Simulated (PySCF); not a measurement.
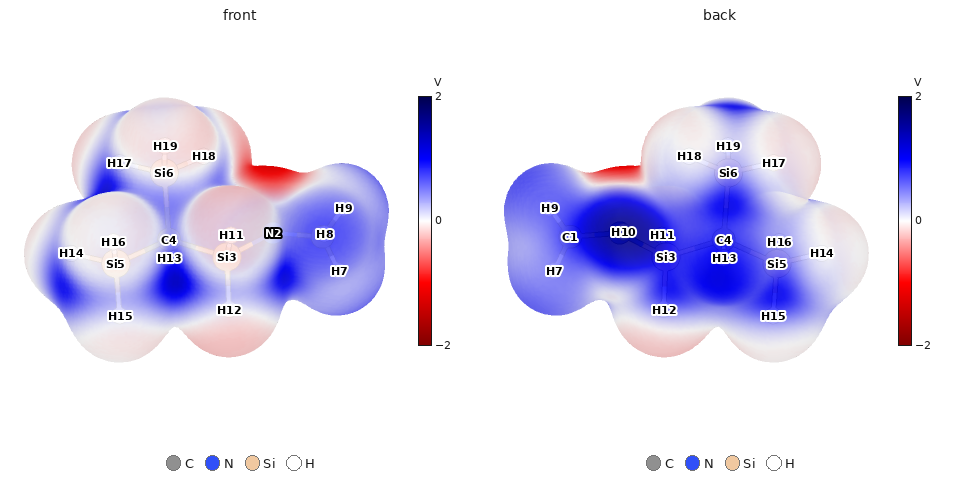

Figure 1: C$_{2}$H$_{13}$NSi$_{3}$. The electrostatic potential painted on the density surface at 0.002 e/bohr³, seen from the front and from behind; red is negative and blue positive.

Geometry: GFN2-xTB.

The calculation used PySCF 2.14.0, PBE0/pcSseg-1, SCF density, gas phase, non-relativistic.

```xyz
19

C     3.1456    0.2051    0.1265
N     1.7404    0.5118    0.0423
Si    0.6239   -0.4804   -0.8045
C    -1.0923    0.2867   -0.5454
Si   -2.4094   -0.7552   -1.4242
Si   -1.5075    0.5921    1.2831
H     3.7051    0.5404   -0.7545
H     3.2595   -0.8733    0.2076
H     3.5820    0.6715    1.0120
H     1.5730    1.5060    0.0669
H     0.7414   -1.8120   -0.2022
H     0.8988   -0.6077   -2.2513
H    -1.0886    1.2636   -1.0377
H    -3.7253   -0.1175   -1.3086
H    -2.0896   -0.8826   -2.8493
H    -2.4718   -2.0946   -0.8376
H    -2.8345    1.2139    1.3917
H    -0.5449    1.5119    1.8996
H    -1.5156   -0.6707    2.0235
```

Q: Which sites attract a positive test charge, and which a negative one?

A: A positive charge is drawn to the negative regions and a negative charge to the positive ones. The most negative region (about −1.1 V) lies over N2, the most positive (about +1.6 V) over H10. N2 is a likely acceptor of a hydrogen bond.

Q: What dipole moment does the calculation give?

A: Its dipole moment is 1.66 D.

Run time: the PBE0/pcSseg-1 NMR shielding run behind this (19 atoms in its input) took 2.4 min on one thread of Intel Xeon at 2.5 GHz, with a peak memory of 0.85 GiB. The host was shared, so the time is rough.
